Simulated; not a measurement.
# Alloy of GaN and ScN (18 of 48 Ga sites exchanged), 96 atoms

Aim: relax the alloy cell and compare the gap by PBEsol, HSE06 and r²SCAN.

All numbers are computed with an electronic-structure code (PAW, plane waves).

**1. The system as built**

96 atoms (30 Ga, 18 Sc, 48 N); a = 10.128 Å, b = 11.695 Å, c = 9.815 Å, α = 90.00°, β = 90.00°, γ = 90.00°. All atoms were shaken off their sites by about 0.02 Å along each axis.

The runs, in order: (2) PBEsol cell relaxation at the single k point (½, ½, ½), on 1 × NVIDIA GB300 with 8 threads of Arm Neoverse-V2; (3) HSE06 single point at the Γ point alone, on 1 × NVIDIA GB300 with 8 threads of Arm Neoverse-V2; (4) r²SCAN single point at the Γ point alone, on 1 × NVIDIA GB300 with 8 threads of Arm Neoverse-V2.

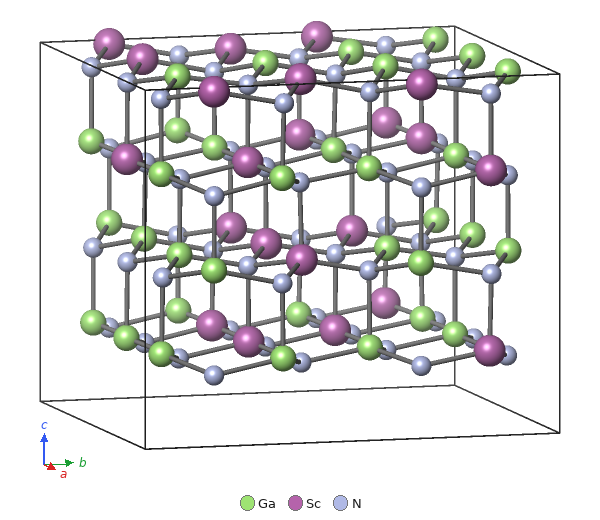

Start, viewed slightly off an axis; gallium green, scandium pink, nitrogen light blue. Atoms on faces are repeated.

**2. PBEsol relaxation of the cell and the positions**

The input, in.yaml:

```yaml
crystal:
  lattice:
    - [10.128319, 0.000000, 0.000000]
    - [0.000000, 11.695176, 0.000000]
    - [0.000000, 0.000000, 9.814618]
  atoms:
    - { symbol: Ga, position: [0.168767, 0.084912, 0.238178] }
    - { symbol: Ga, position: [0.169197, 0.080148, 0.743709] }
    - { symbol: Ga, position: [0.000485, 0.332733, 0.238164] }
    - { symbol: Ga, position: [0.999108, 0.330842, 0.740440] }
    - { symbol: Ga, position: [0.500106, 0.081036, 0.239858] }
    - { symbol: Ga, position: [0.331668, 0.336189, 0.736115] }
    - { symbol: Ga, position: [0.166453, 0.581221, 0.238552] }
    - { symbol: Ga, position: [0.831283, 0.081873, 0.238660] }
    - { symbol: Ga, position: [0.830636, 0.081735, 0.740081] }
    - { symbol: Ga, position: [0.501044, 0.580877, 0.740968] }
    - { symbol: Ga, position: [0.334172, 0.837729, 0.237329] }
    - { symbol: Ga, position: [0.832885, 0.584298, 0.235348] }
    - { symbol: Ga, position: [0.830523, 0.582763, 0.734097] }
    - { symbol: Ga, position: [0.665434, 0.832325, 0.238529] }
    - { symbol: Ga, position: [0.668690, 0.833904, 0.736547] }
    - { symbol: Ga, position: [0.999063, 0.166326, 0.490256] }
    - { symbol: Ga, position: [0.334225, 0.165429, 0.490434] }
    - { symbol: Ga, position: [0.995264, 0.666289, 0.488571] }
    - { symbol: Ga, position: [0.667125, 0.166596, 0.489282] }
    - { symbol: Ga, position: [0.664952, 0.162798, 0.986545] }
    - { symbol: Ga, position: [0.499768, 0.416692, 0.990216] }
    - { symbol: Ga, position: [0.333957, 0.665451, 0.988294] }
    - { symbol: Ga, position: [0.167595, 0.912847, 0.486442] }
    - { symbol: Ga, position: [0.162478, 0.912631, 0.988269] }
    - { symbol: Ga, position: [0.665715, 0.668412, 0.486038] }
    - { symbol: Ga, position: [0.665523, 0.664317, 0.992185] }
    - { symbol: Ga, position: [0.501972, 0.915823, 0.489719] }
    - { symbol: Ga, position: [0.499919, 0.915664, 0.987584] }
    - { symbol: Ga, position: [0.832582, 0.918519, 0.489610] }
    - { symbol: Ga, position: [0.830653, 0.917865, 0.988504] }
    - { symbol: Sc, position: [0.500999, 0.082234, 0.737558] }
    - { symbol: Sc, position: [0.333845, 0.329319, 0.241070] }
    - { symbol: Sc, position: [0.170347, 0.581930, 0.739476] }
    - { symbol: Sc, position: [0.000953, 0.830884, 0.236935] }
    - { symbol: Sc, position: [0.001229, 0.834038, 0.739411] }
    - { symbol: Sc, position: [0.668378, 0.333598, 0.240332] }
    - { symbol: Sc, position: [0.660962, 0.333102, 0.739126] }
    - { symbol: Sc, position: [0.499819, 0.584571, 0.238862] }
    - { symbol: Sc, position: [0.335188, 0.834827, 0.739886] }
    - { symbol: Sc, position: [0.996367, 0.166940, 0.987704] }
    - { symbol: Sc, position: [0.328850, 0.163478, 0.989698] }
    - { symbol: Sc, position: [0.162488, 0.418985, 0.486765] }
    - { symbol: Sc, position: [0.164486, 0.417482, 0.985450] }
    - { symbol: Sc, position: [0.001641, 0.667097, 0.986001] }
    - { symbol: Sc, position: [0.501101, 0.418316, 0.487498] }
    - { symbol: Sc, position: [0.332915, 0.668000, 0.489672] }
    - { symbol: Sc, position: [0.835072, 0.419655, 0.486647] }
    - { symbol: Sc, position: [0.833724, 0.416887, 0.990060] }
    - { symbol: N, position: [0.002067, 0.165424, 0.198239] }
    - { symbol: N, position: [0.000048, 0.166521, 0.697322] }
    - { symbol: N, position: [0.331392, 0.167414, 0.199416] }
    - { symbol: N, position: [0.335928, 0.168902, 0.702224] }
    - { symbol: N, position: [0.165427, 0.415085, 0.201100] }
    - { symbol: N, position: [0.170241, 0.414628, 0.701445] }
    - { symbol: N, position: [0.003141, 0.665514, 0.202461] }
    - { symbol: N, position: [0.001335, 0.666597, 0.699362] }
    - { symbol: N, position: [0.665374, 0.165646, 0.200947] }
    - { symbol: N, position: [0.666261, 0.168537, 0.700528] }
    - { symbol: N, position: [0.501073, 0.416309, 0.200739] }
    - { symbol: N, position: [0.501962, 0.416226, 0.700347] }
    - { symbol: N, position: [0.331718, 0.666046, 0.200439] }
    - { symbol: N, position: [0.329752, 0.668193, 0.703937] }
    - { symbol: N, position: [0.166409, 0.912019, 0.204256] }
    - { symbol: N, position: [0.167184, 0.917318, 0.699784] }
    - { symbol: N, position: [0.834220, 0.418627, 0.200630] }
    - { symbol: N, position: [0.831509, 0.415418, 0.702229] }
    - { symbol: N, position: [0.665117, 0.666451, 0.201734] }
    - { symbol: N, position: [0.667449, 0.668105, 0.696389] }
    - { symbol: N, position: [0.500652, 0.919116, 0.200636] }
    - { symbol: N, position: [0.500767, 0.916722, 0.696665] }
    - { symbol: N, position: [0.835154, 0.914695, 0.198226] }
    - { symbol: N, position: [0.835377, 0.916425, 0.700139] }
    - { symbol: N, position: [0.172313, 0.084066, 0.447307] }
    - { symbol: N, position: [0.166933, 0.081576, 0.949369] }
    - { symbol: N, position: [0.997649, 0.331351, 0.446598] }
    - { symbol: N, position: [0.002143, 0.334259, 0.948791] }
    - { symbol: N, position: [0.501334, 0.083378, 0.450991] }
    - { symbol: N, position: [0.501051, 0.083271, 0.950958] }
    - { symbol: N, position: [0.332669, 0.332636, 0.449050] }
    - { symbol: N, position: [0.334606, 0.334745, 0.947388] }
    - { symbol: N, position: [0.163944, 0.586660, 0.447811] }
    - { symbol: N, position: [0.165534, 0.581898, 0.951502] }
    - { symbol: N, position: [0.999463, 0.835486, 0.450549] }
    - { symbol: N, position: [0.999209, 0.834202, 0.952561] }
    - { symbol: N, position: [0.833458, 0.084463, 0.452123] }
    - { symbol: N, position: [0.829312, 0.081174, 0.949488] }
    - { symbol: N, position: [0.668040, 0.332097, 0.451238] }
    - { symbol: N, position: [0.663190, 0.333089, 0.955204] }
    - { symbol: N, position: [0.499916, 0.586166, 0.450958] }
    - { symbol: N, position: [0.500379, 0.585882, 0.950607] }
    - { symbol: N, position: [0.334149, 0.832699, 0.448978] }
    - { symbol: N, position: [0.335802, 0.834196, 0.951226] }
    - { symbol: N, position: [0.831684, 0.582596, 0.449174] }
    - { symbol: N, position: [0.834322, 0.584053, 0.946354] }
    - { symbol: N, position: [0.664738, 0.832250, 0.453256] }
    - { symbol: N, position: [0.667606, 0.834219, 0.949105] }
kpoints:
  mp_grid: { grid: [1, 1, 1], shift: [0.5, 0.5, 0.5] }
hamiltonian:
  xc: pbesol
scf:
  occupations: { method: fermi_dirac, width: 0.01 }
relax:
  f_tol: 0.03
  max_steps: 80
  escape_saddle: false
  adjacent_minimum: "off"
  cell: { fix: [alpha, beta, gamma] }
output:
  forces: true
  eigenvalues: true
  populations: true
```

The log of this run was not kept. Its report gave:

| item | value |
| --- | --- |
| plane waves | 23201 |
| k points | 1 |
| bands | 510 |
| electrons | 828 |
| SCF iterations of the last step | 6 |
| free energy (eV) | -168561.6680 |
| E at zero smearing (eV) | -168561.6680 |
| Fermi energy (eV) | 10.560 |
| largest force (eV/Å) | 0.021 on atom 89 |
| pressure (GPa) | 0.01 |

It took 14 s on 1 × NVIDIA GB300 with 8 threads of Arm Neoverse-V2, shared host; peak host memory 2.1 GiB.

The walk (solves on a freshly chosen basis count as rows, and their energies jump a little):

| accepted step | energy change (eV) | largest force component (eV/Å) | SCF cycles | pressure (GPa) |
| --- | --- | --- | --- | --- |
| 1 | 0.000 | 2.918 | 9 | 2.90 |
| 2 | -5.790 | 1.232 | 8 | -1.25 |
| 3 | -8.102 | 0.400 | 8 | 0.75 |
| 4 | -8.163 | 0.128 | 6 | -0.03 |
| 5 | -8.172 | 0.081 | 6 | 0.01 |
| 6 | -8.174 | 0.012 | 6 | 0.00 |
| 7 | -8.314 | 0.014 | 8 | 0.16 |
| 8 | -8.316 | 0.017 | 6 | 0.01 |
| 9 | -8.320 | 0.017 | 6 | 0.01 |

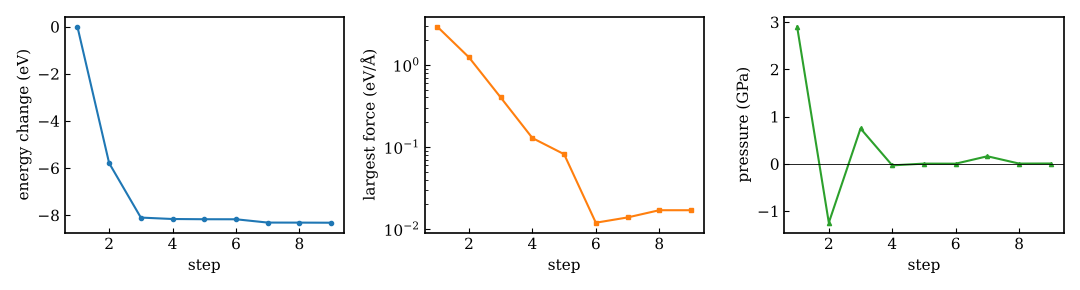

Energy, largest force component and pressure along the relaxation.

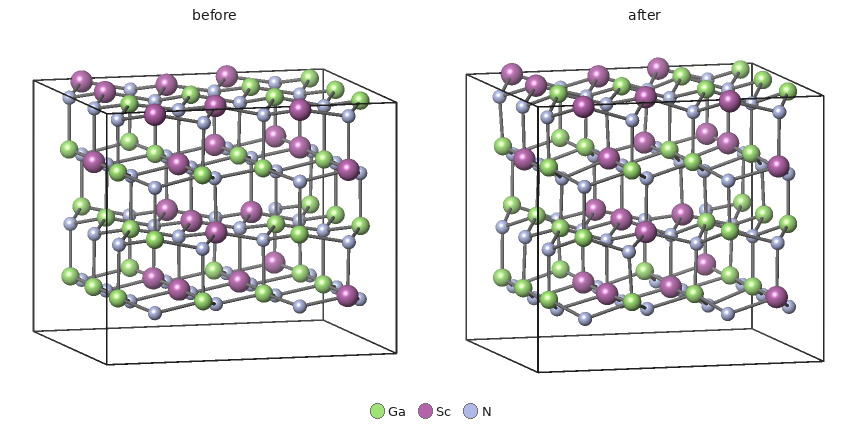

Before and after, at one scale.

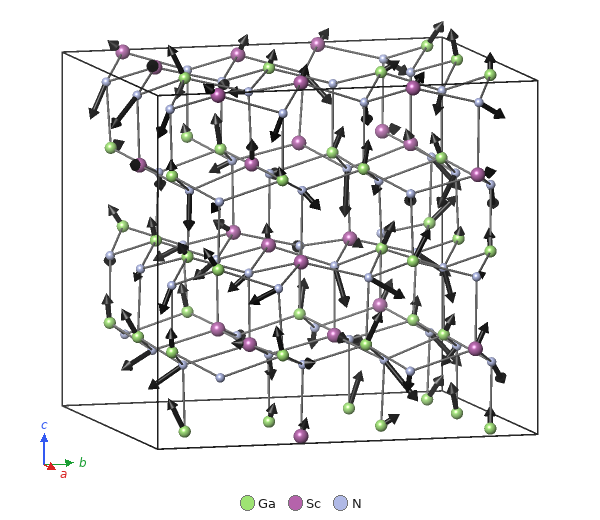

The relaxed cell; black arrows show the larger shifts of the atoms, drawn 6 times longer.

|  | before | after | change |
| --- | --- | --- | --- |
| a (Å) | 10.128 | 9.900 | -2.26 % |
| b (Å) | 11.695 | 11.531 | -1.40 % |
| c (Å) | 9.815 | 10.382 | +5.78 % |
| volume (Å³/atom) | 12.110 | 12.345 | +1.94 % |

Bonds in the relaxed cell, counted within a distance cut:

| pair | count | mean (Å) | spread (Å) | least | most |
| --- | --- | --- | --- | --- | --- |
| Ga–N | 120 | 1.966 | 0.021 | 1.925 | 2.024 |
| N–Sc | 72 | 2.072 | 0.023 | 2.034 | 2.130 |

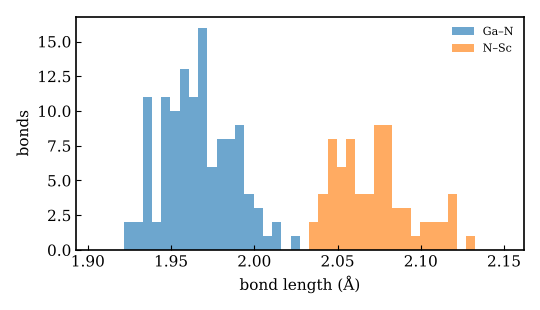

Spread of the bond lengths.

At the single k point (½, ½, ½) the filled levels end at 8.814 eV and the empty ones begin at 12.306 eV, a spacing of 3.49 eV.

**3. HSE06 single point**

The input, in.yaml:

```yaml
crystal:
  lattice:
    - [9.899887, 0.000000, 0.000000]
    - [0.000000, 11.530881, 0.000000]
    - [0.000000, 0.000000, 10.381518]
  atoms:
    - { symbol: Ga, position: [0.167444, 0.083447, 0.251572] }
    - { symbol: Ga, position: [0.165569, 0.086560, 0.746127] }
    - { symbol: Ga, position: [0.999013, 0.329883, 0.251627] }
    - { symbol: Ga, position: [0.998632, 0.329048, 0.746835] }
    - { symbol: Ga, position: [0.499643, 0.073919, 0.252960] }
    - { symbol: Ga, position: [0.332819, 0.333175, 0.752858] }
    - { symbol: Ga, position: [0.159401, 0.584594, 0.254164] }
    - { symbol: Ga, position: [0.832467, 0.080616, 0.250168] }
    - { symbol: Ga, position: [0.829712, 0.081106, 0.747954] }
    - { symbol: Ga, position: [0.500698, 0.585169, 0.752901] }
    - { symbol: Ga, position: [0.331979, 0.839804, 0.248297] }
    - { symbol: Ga, position: [0.837533, 0.589181, 0.251026] }
    - { symbol: Ga, position: [0.829134, 0.584761, 0.747329] }
    - { symbol: Ga, position: [0.668738, 0.835573, 0.248527] }
    - { symbol: Ga, position: [0.667099, 0.829933, 0.748321] }
    - { symbol: Ga, position: [0.997391, 0.160256, 0.500387] }
    - { symbol: Ga, position: [0.332493, 0.163065, 0.501398] }
    - { symbol: Ga, position: [0.994518, 0.673205, 0.503070] }
    - { symbol: Ga, position: [0.669636, 0.161724, 0.496503] }
    - { symbol: Ga, position: [0.662374, 0.156179, 0.001628] }
    - { symbol: Ga, position: [0.501013, 0.418285, 0.999135] }
    - { symbol: Ga, position: [0.333241, 0.670475, 0.005375] }
    - { symbol: Ga, position: [0.168036, 0.923986, 0.498656] }
    - { symbol: Ga, position: [0.169724, 0.917270, 0.000289] }
    - { symbol: Ga, position: [0.668630, 0.672621, 0.498975] }
    - { symbol: Ga, position: [0.667952, 0.671267, 0.997611] }
    - { symbol: Ga, position: [0.503485, 0.915942, 0.495920] }
    - { symbol: Ga, position: [0.502750, 0.912037, 0.002339] }
    - { symbol: Ga, position: [0.828446, 0.918465, 0.499952] }
    - { symbol: Ga, position: [0.826134, 0.918559, 0.998497] }
    - { symbol: Sc, position: [0.505298, 0.076598, 0.738844] }
    - { symbol: Sc, position: [0.332680, 0.326297, 0.243481] }
    - { symbol: Sc, position: [0.167623, 0.580576, 0.739513] }
    - { symbol: Sc, position: [0.999601, 0.835945, 0.248843] }
    - { symbol: Sc, position: [0.997837, 0.842529, 0.740536] }
    - { symbol: Sc, position: [0.667234, 0.325602, 0.241401] }
    - { symbol: Sc, position: [0.666395, 0.331560, 0.751254] }
    - { symbol: Sc, position: [0.505305, 0.589031, 0.236811] }
    - { symbol: Sc, position: [0.335688, 0.832309, 0.747122] }
    - { symbol: Sc, position: [0.997415, 0.159939, 0.993513] }
    - { symbol: Sc, position: [0.338619, 0.159036, 0.992164] }
    - { symbol: Sc, position: [0.164372, 0.409440, 0.493165] }
    - { symbol: Sc, position: [0.167044, 0.420465, 0.995245] }
    - { symbol: Sc, position: [0.998548, 0.672277, 0.993035] }
    - { symbol: Sc, position: [0.499803, 0.417439, 0.497758] }
    - { symbol: Sc, position: [0.335392, 0.672752, 0.485685] }
    - { symbol: Sc, position: [0.834106, 0.419219, 0.491072] }
    - { symbol: Sc, position: [0.833130, 0.419065, 0.998557] }
    - { symbol: N, position: [0.999056, 0.165252, 0.194787] }
    - { symbol: N, position: [0.995721, 0.163668, 0.691787] }
    - { symbol: N, position: [0.336631, 0.152682, 0.191811] }
    - { symbol: N, position: [0.329151, 0.171302, 0.692976] }
    - { symbol: N, position: [0.159240, 0.419954, 0.200234] }
    - { symbol: N, position: [0.165311, 0.405646, 0.696023] }
    - { symbol: N, position: [0.001173, 0.664267, 0.192569] }
    - { symbol: N, position: [0.990971, 0.668402, 0.693076] }
    - { symbol: N, position: [0.663549, 0.151070, 0.190409] }
    - { symbol: N, position: [0.675472, 0.165576, 0.683555] }
    - { symbol: N, position: [0.499477, 0.417725, 0.188783] }
    - { symbol: N, position: [0.492839, 0.422048, 0.699121] }
    - { symbol: N, position: [0.321514, 0.673805, 0.198357] }
    - { symbol: N, position: [0.342436, 0.663641, 0.683965] }
    - { symbol: N, position: [0.172125, 0.923614, 0.189307] }
    - { symbol: N, position: [0.172037, 0.928286, 0.684989] }
    - { symbol: N, position: [0.839887, 0.422318, 0.202274] }
    - { symbol: N, position: [0.839210, 0.420878, 0.694144] }
    - { symbol: N, position: [0.681454, 0.676124, 0.184825] }
    - { symbol: N, position: [0.665393, 0.666030, 0.689543] }
    - { symbol: N, position: [0.501406, 0.911879, 0.192018] }
    - { symbol: N, position: [0.509044, 0.906908, 0.682257] }
    - { symbol: N, position: [0.826265, 0.921879, 0.187159] }
    - { symbol: N, position: [0.820441, 0.921015, 0.687408] }
    - { symbol: N, position: [0.165455, 0.085063, 0.441472] }
    - { symbol: N, position: [0.168121, 0.074148, 0.933036] }
    - { symbol: N, position: [0.996304, 0.318724, 0.440045] }
    - { symbol: N, position: [0.999319, 0.329900, 0.935498] }
    - { symbol: N, position: [0.500545, 0.080660, 0.445090] }
    - { symbol: N, position: [0.508335, 0.070091, 0.937322] }
    - { symbol: N, position: [0.335741, 0.321750, 0.440790] }
    - { symbol: N, position: [0.341663, 0.334559, 0.944906] }
    - { symbol: N, position: [0.154737, 0.586423, 0.446330] }
    - { symbol: N, position: [0.176090, 0.590988, 0.938109] }
    - { symbol: N, position: [0.999886, 0.838994, 0.452428] }
    - { symbol: N, position: [0.997815, 0.845369, 0.944840] }
    - { symbol: N, position: [0.833781, 0.079293, 0.439221] }
    - { symbol: N, position: [0.821242, 0.077967, 0.935704] }
    - { symbol: N, position: [0.665830, 0.323467, 0.442879] }
    - { symbol: N, position: [0.660889, 0.324277, 0.955254] }
    - { symbol: N, position: [0.512081, 0.587867, 0.433658] }
    - { symbol: N, position: [0.500755, 0.586500, 0.947837] }
    - { symbol: N, position: [0.332604, 0.847408, 0.437785] }
    - { symbol: N, position: [0.335674, 0.832386, 0.949134] }
    - { symbol: N, position: [0.833143, 0.597203, 0.439483] }
    - { symbol: N, position: [0.823843, 0.587815, 0.934511] }
    - { symbol: N, position: [0.667642, 0.835162, 0.437521] }
    - { symbol: N, position: [0.665516, 0.831776, 0.937821] }
kpoints:
  mp_grid: { grid: [1, 1, 1] }
hamiltonian:
  xc: hse06
scf:
  occupations: { method: fermi_dirac, width: 0.01 }
output:
  forces: true
  eigenvalues: true
  populations: true
  eigenstates: { kpoints: [[0, 0, 0]], e_range: [-6.0, 6.0], localisation: true }
```

Only the run's report was kept, not its log:

| item | value |
| --- | --- |
| plane waves | 23201 |
| k points | 1 |
| bands | 510 |
| electrons | 828 |
| SCF iterations | 20 |
| outer exchange loops | 2 |
| free energy (eV) | -170467.3132 |
| E at zero smearing (eV) | -170467.3132 |
| Fermi energy (eV) | 10.261 |
| largest force (eV/Å) | 0.377 on atom 38 |

Wall time 50 s (1 × NVIDIA GB300 with 8 threads of Arm Neoverse-V2, shared host); peak host memory 5.2 GiB.

Top filled level 8.375 eV, lowest empty level 12.148 eV: 3.77 eV apart at the Γ point alone.

Frontier states and how far they spread:

| level (eV) | spin | filling | atoms sharing it | main element | its share | largest atom |
| --- | --- | --- | --- | --- | --- | --- |
| -0.37 | both | 2.00 | 45.2 | N | 0.82 | – |
| -0.35 | both | 2.00 | 42.6 | N | 0.83 | – |
| -0.30 | both | 2.00 | 38.3 | N | 0.82 | – |
| -0.29 | both | 2.00 | 42.3 | N | 0.82 | – |
| -0.26 | both | 2.00 | 31.8 | N | 0.83 | N67 (0.11) |
| -0.20 | both | 2.00 | 33.5 | N | 0.83 | – |
| 0.00 | both | 2.00 | 41.7 | N | 0.83 | – |
| 3.77 | both | 0.00 | 90.4 | N | 0.50 | – |

On these atoms HSE06 leaves forces up to 0.38 eV/Å (on Sc38), as they were relaxed at another level of theory (and may have been on other k points).

**4. r²SCAN single point**

Edit in.yaml of step 3 so:

```diff
@@ -105,3 +105,3 @@
 hamiltonian:
-  xc: hse06
+  xc: r2scan
 scf:
```

The log of this run was not kept. Its report gave:

| item | value |
| --- | --- |
| plane waves | 30067 |
| k points | 1 |
| bands | 510 |
| electrons | 828 |
| SCF iterations | 10 |
| free energy (eV) | -170811.3231 |
| E at zero smearing (eV) | -170811.3231 |
| Fermi energy (eV) | 10.378 |
| largest force (eV/Å) | 0.413 on atom 38 |

It took 6.4 s on 1 × NVIDIA GB300 with 8 threads of Arm Neoverse-V2, shared host; peak host memory 3.5 GiB.

At the Γ point alone the filled levels end at 8.887 eV and the empty ones begin at 11.870 eV, a spacing of 2.98 eV.

The states next to the gap (eigenstates.tsv), from the top filled level:

| level (eV) | spin | filling | atoms sharing it | main element | its share | largest atom |
| --- | --- | --- | --- | --- | --- | --- |
| -0.32 | both | 2.00 | 37.2 | N | 0.81 | – |
| -0.29 | both | 2.00 | 44.1 | N | 0.82 | – |
| -0.26 | both | 2.00 | 45.0 | N | 0.82 | – |
| -0.25 | both | 2.00 | 35.2 | N | 0.82 | – |
| -0.20 | both | 2.00 | 38.2 | N | 0.82 | – |
| -0.17 | both | 2.00 | 34.7 | N | 0.82 | – |
| 0.00 | both | 2.00 | 41.5 | N | 0.82 | – |
| 2.98 | both | 0.00 | 89.9 | N | 0.49 | – |

On these atoms r²SCAN leaves forces up to 0.41 eV/Å (on Sc38), as they were relaxed at another level of theory (and may have been on other k points).

**5. Outcome**

```
             level         time   k points  top filled to lowest empty (eV)
PBEsol, relaxation   14 s (GPU)  (½, ½, ½)                             3.49
             HSE06   50 s (GPU)          Γ                             3.77
            r²SCAN  6.4 s (GPU)          Γ                             2.98
```

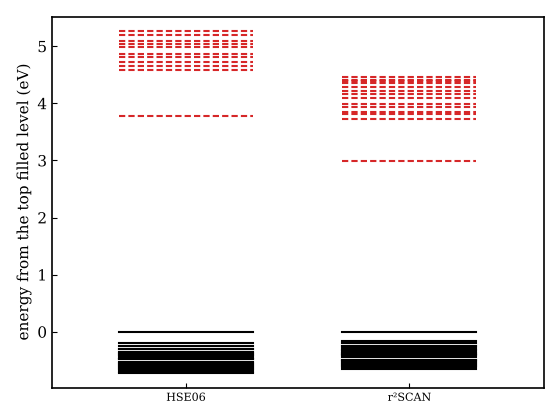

Levels near the gap by HSE06, r²SCAN: filled black, empty red and dashed.

```
     quantity                                                                        value
   relaxation                                             9 recorded steps, 8.32 eV gained
largest shift                                                                 0.27 Å (N67)
 relaxed cell  a = 9.900 Å, b = 11.531 Å, c = 10.382 Å, α = 90.00°, β = 90.00°, γ = 90.00°
   mean bonds                                                     Ga–N 1.966, N–Sc 2.072 Å
```

**In words.** The relaxation lowers the energy by 8.32 eV; the largest shift is 0.27 Å (N67), while the volume changes by +1.9 %. The mean lengths of the listed bonds run from Ga–N 1.97 Å to N–Sc 2.07 Å. At the same k points, r²SCAN gives a spacing 0.79 eV smaller than the 3.77 eV of HSE06. The relaxation ran on other k points, so part of any difference from the later rows can come from the mesh. The HSE06 single point took about 7.7 times as long as the r²SCAN one on the same kind of device. With one k point the spacing samples only the states that fold onto it, so it can exceed the gap over the zone.
